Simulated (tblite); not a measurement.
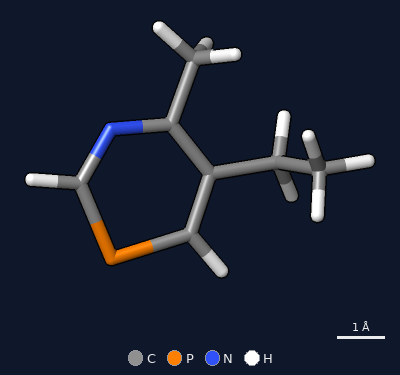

This is the input geometry for a relaxation of C$_{7}$H$_{10}$NP. Style: stick. Shown face on.

Method: GFN2-xTB geometry optimisation, gas phase (tblite 0.8.0).

```xyz
19

C    -2.1533   -0.3850   -0.8582
C    -1.4694   -0.1308    0.4634
C     0.0343   -0.4263    0.3997
C     0.4218   -1.7365    0.6072
P     2.1577   -2.3239    0.5672
C     2.9461   -0.7375    0.1485
N     2.3119    0.4424   -0.0254
C     0.9646    0.5952    0.0920
C     0.5059    2.0063   -0.1450
H    -2.0580   -1.4258   -1.1709
H    -3.2343   -0.1676   -0.7702
H    -1.7558    0.2497   -1.6475
H    -1.6551    0.8915    0.8190
H    -1.9134   -0.7734    1.2410
H    -0.3197   -2.5000    0.8401
H     4.0266   -0.6963    0.0431
H    -0.2387    2.0554   -0.9464
H     1.3412    2.6396   -0.4430
H     0.0776    2.4322    0.7778
```

> What does the optimiser find from here?

The largest move after the best rigid fit is that of H16, 0.11 Å. By element the largest moves are H 0.11 Å, C 0.11 Å, P 0.09 Å, N 0.07 Å. Among the contacts that change: C4–P5 1.833 → 1.735 Å, P5–C6 1.820 → 1.744 Å, C6–N7 1.351 → 1.308 Å, N7–C8 1.361 → 1.324 Å. Bond angles that change, for instance: H13–C2–H14 104.3° → 108.0°, C3–C4–H15 120.4° → 117.6°, P5–C6–N7 126.0° → 128.1°. Over 40 geometry steps the energy falls by 0.360 eV.

Final geometry:

```xyz
19

C    -2.1198   -0.3875   -0.8545
C    -1.4451   -0.1412    0.4966
C     0.0319   -0.4176    0.4091
C     0.4602   -1.7171    0.6105
P     2.1004   -2.2768    0.5204
C     2.8358   -0.7405    0.1476
N     2.2498    0.4170   -0.0152
C     0.9426    0.6014    0.0911
C     0.5003    2.0144   -0.1485
H    -1.9858   -1.4227   -1.1609
H    -3.1856   -0.1825   -0.7869
H    -1.6919    0.2512   -1.6236
H    -1.6241    0.8863    0.8132
H    -1.8917   -0.8060    1.2399
H    -0.2922   -2.4630    0.8461
H     3.9156   -0.7173    0.0283
H    -0.2501    2.0623   -0.9347
H     1.3640    2.6032   -0.4438
H     0.0758    2.4453    0.7577
```

After the run, drawn alike:

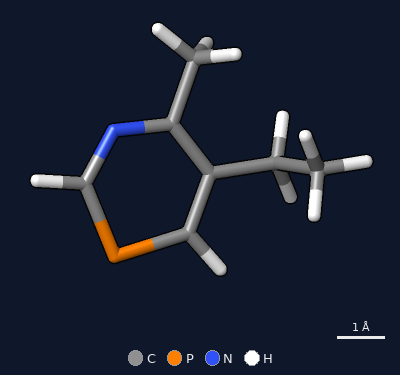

The GFN2-xTB geometry optimisation behind this (19 atoms in its input) needed 0.3 s of wall time on one thread of Arm Neoverse V1, with a peak memory of 0.18 GiB. The host was shared, so the time is rough.
